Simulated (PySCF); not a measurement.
# Stability calculation, with input and output: SiNH$_{4}$

SiNH$_{4}$, multiplicity 2, SMILES [NH][SiH3], computed with HF/pcseg-1, UHF (PySCF 2.14.0).

The geometry comes from this level: PBE0-D4/def2-TZVP.

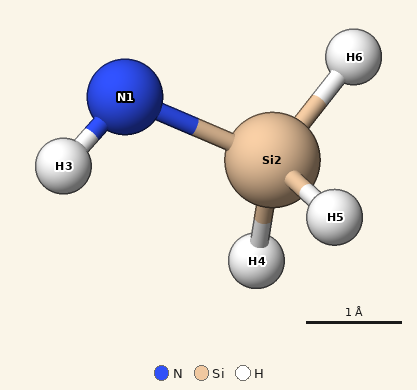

Figure 1. The structure (ball-and-stick view, seen at a tilt; atoms are numbered from 1 in the order of the input). Bond lengths as drawn: H–N 1.02 Å, H–Si 1.48 to 1.49 Å and N–Si 1.75 Å.

Results in brief:

| quantity | value |
| --- | --- |
| outcome | converged |
| total energy | −345.633207 hartree |
| basis functions | 52 |
| ⟨S²⟩ | 0.758 |
| SCF solution under orbital rotations | stable |
| dipole moment | 1.67 D |
| hardware | 1 thread of Arm Neoverse V2, 24 GiB of memory available, shared host |
| wall time | 1.7 s |
| peak memory | 0.12 GiB |

Input (input.py):
```python
from pyscf import gto, scf

mol = gto.Mole()
mol.atom = '''
N      0.592100    -0.835200     0.909500
Si    -0.203700     0.347600    -0.110000
H      0.922800    -1.640700     0.372700
H     -1.310600    -0.282300    -0.885500
H      0.789500     0.911800    -1.068900
H     -0.748100     1.434800     0.736200
'''
mol.basis = 'pcseg-1'
mol.spin = 1
mol.max_memory = 1860
mol.charge = 0
mol.verbose = 3
mol.build()

mf = scf.UHF(mol)
mf.kernel()

e_final = mf.e_tot
print('Final energy', e_final)
mo_i, mo_e, stable_i, stable_e = mf.stability(internal=True, external=True, return_status=True)
print('stable: internal', stable_i, 'external', stable_e)
```

Command:
```bash
OMP_NUM_THREADS=1 python input.py
```

Output:
```
WARN: HOMO -0.238898448170191 >= LUMO -0.238898448170191

converged SCF energy = -345.63320732852  <S^2> = 0.75753786  2S+1 = 2.0075237
Final energy -345.63320732852003
<class 'pyscf.scf.uhf.UHF'> wavefunction is stable in the internal stability analysis
<class 'pyscf.scf.uhf.UHF'> wavefunction is stable in the real -> complex stability analysis
<class 'pyscf.scf.uhf.UHF'> wavefunction is stable in the UHF/UKS -> GHF/GKS stability analysis
stable: internal True external True
```
